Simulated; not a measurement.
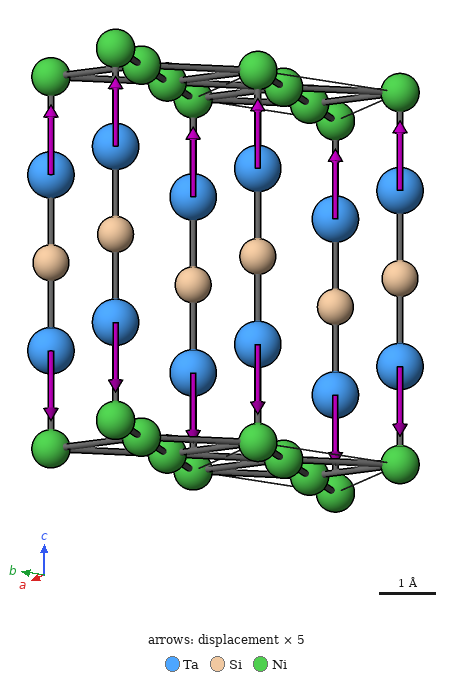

This is a relaxation of a crystal of Ta2SiNi3 (a generated structure, set up in P6/mmm) (coarse preliminary run). The starting structure is drawn; purple arrows show the displacements (the part carried along by the change of the cell is left out), magnified 5 times.

The picture is a ball-and-stick view of the cell of the calculation, repeated 1 × 2 × 1 with one cell outlined, seen from a free direction.

These are results of an electronic-structure code, DFT PBE, scalar-relativistic, plane waves, PAW, not measurements. Set-up: plane-wave cutoff 420 eV; k-point mesh 6 × 6 × 4; occupations gaussian; smearing width 0.1 eV; collinear spin; cell and atoms relaxed; force threshold 0.04 eV/Å; at most 70 steps.

**Atoms of which element are displaced furthest, and by how much?**

Tantalum: up to 0.26 Å, against 0.00 Å for silicon.

**What did the optimiser do to the structure, and how much energy did it gain?**

The largest moves relative to the cell, 0.26 Å, are those of Ta atoms. Si and Ni stay in place. The volume changes by +44.1 %, with a = b 3.825 → 3.880 Å (+1.4 %), c 6.792 → 9.514 Å (+40.1 %). Near-neighbour distances that change, for instance: Ta–Ta 3.210 → 5.016 Å, Si–Ta 1.605 → 2.508 Å, Ni–Ta 1.791 → 2.249 Å, Ni–Ta 2.844 → 3.174 Å. The space group stays P6/mmm (No. 191). Over 14 accepted moves (16 points after the start) the energy falls by 30.291 eV per cell of the calculation. The largest force component goes from 26 to 0.0034 eV/Å. Pressure: 145.55 GPa at the start and −0.02 GPa at the end. At 2 points the geometry stayed and the basis and grid were re-selected for the new cell (energy shift of 0.970 eV per cell of the calculation at most each time). The program noted that the starting moments weren't kept. The run may lie on a higher electronic state than the lowest, so the end point isn't shown to be the ground-state structure.

Run time: the PBE cell relaxation behind this (6 atoms in its input) needed 8.3 min (wall time) on one thread of Intel Xeon Platinum 8259CL (Skylake/Cascade Lake), with a peak memory of 0.63 GiB. The command was `dft run input.yaml --threads 1 --pin off --max-ram 2560MiB --backend cpu --events-out ev --progress --plain --runs-dir out`. The host was shared, so the time is rough. The program was a development build.
